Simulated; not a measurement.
**Molecular dynamics, with input and output: ZrRuSi**

System: ZrRuSi (P1, 9 atoms in the cell).
Method: DFT, PBE, plane waves, PAW.

The structure is a deliberately distorted cell.

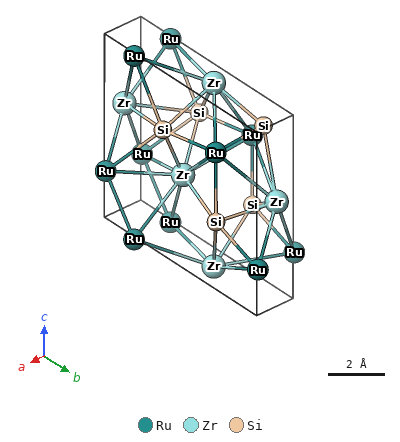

**Figure 1.** The structure as given in the input (ball-and-stick view of the cell of the calculation, set on other vectors, seen slightly off an axis).

**Input**
```yaml
crystal:
  lattice:
    - [3.423058, 5.791599, 0.006594]
    - [-3.39744, 5.776808, -0.010238]
    - [0.009246, -0.001156, 3.728946]
  atoms:
    - { symbol: RUx, position: [0.244592, 0.742761, 0.048484] }
    - { symbol: Ru, position: [0.751372, 0.000985, 0.968888] }
    - { symbol: Ru, position: [0.009335, 0.203435, 0.035338] }
    - { symbol: Zr, position: [0.585615, 0.417053, 0.582475] }
    - { symbol: Zr, position: [0.411694, 0.020209, 0.534986] }
    - { symbol: Zr, position: [0.988466, 0.605113, 0.525969] }
    - { symbol: Si, position: [0.051665, 0.924702, 0.497389] }
    - { symbol: Si, position: [0.326013, 0.375927, 0.965679] }
    - { symbol: Si, position: [0.63344, 0.733005, 0.998064] }
kpoints:
  mp_grid: { grid: [3, 3, 4] }
magnetization:
  spin_polarized: false
scf:
  occupations: { method: fermi_dirac, width: 0.05 }
  max_iter: 100
hamiltonian:
  pseudopotentials: { kind: paw }
  xc: pbe
basis:
  ecutwfc: 420
md:
  timestep: 1.0
  n_steps: 8
  ensemble: nve
  temperature: 300.0
  initial_velocities: maxwell_boltzmann
  seed: 450499
```

Command:
```bash
dft run input.yaml --threads 2 --pin off --max-ram 2560MiB --backend cpu --events-out ev --progress --plain --runs-dir out
```

**What the program printed**
```
Error: YAML parse error: error: line 7 column 17: `RUx` is not an element symbol (H … Og, case-exact)
 --> <input>:7:17
  |
5 |     - [0.009246, -0.001156, 3.728946]
6 |   atoms:
7 |     - { symbol: RUx, position: [0.244592, 0.742761, 0.048484] }
  |                 ^ `RUx` is not an element symbol (H … Og, case-exact)
8 |     - { symbol: Ru, position: [0.751372, 0.000985, 0.968888] }
9 |     - { symbol: Ru, position: [0.009335, 0.203435, 0.035338] }
  |
```

**What the run reported**

| quantity | value |
| --- | --- |
| outcome | refused by the program |
| space group of the start (tolerance 0.01 Å) | P1 (1) |
| hardware | 2 threads of AMD EPYC (Zen 3), 10 GiB of memory available, shared host |

**What went wrong**

A setting was made wrong on purpose: an unknown element (`crystal.atoms[0].symbol`). The program refused the input: “YAML parse error: error: line 7 column 17: `RUx` is not an element symbol (H … Og, case-exact) --> <input>:7:17 | 5 | - [0.009246, -0.001156, 3.728946] 6 | atoms: 7 | - { symbol: RUx, position: [0.244592, 0.742761, 0.048484] } | ^ `RUx` is not an element symbol (H … Og, case-exact) 8 | - { symbol: Ru, position: …”

Timing: the run behind this (9 atoms in its input) lasted 0.03 s of wall time on 2 threads of AMD EPYC 7R13 (Zen 3). The machine was shared, so the time is rough. The program was a development build.
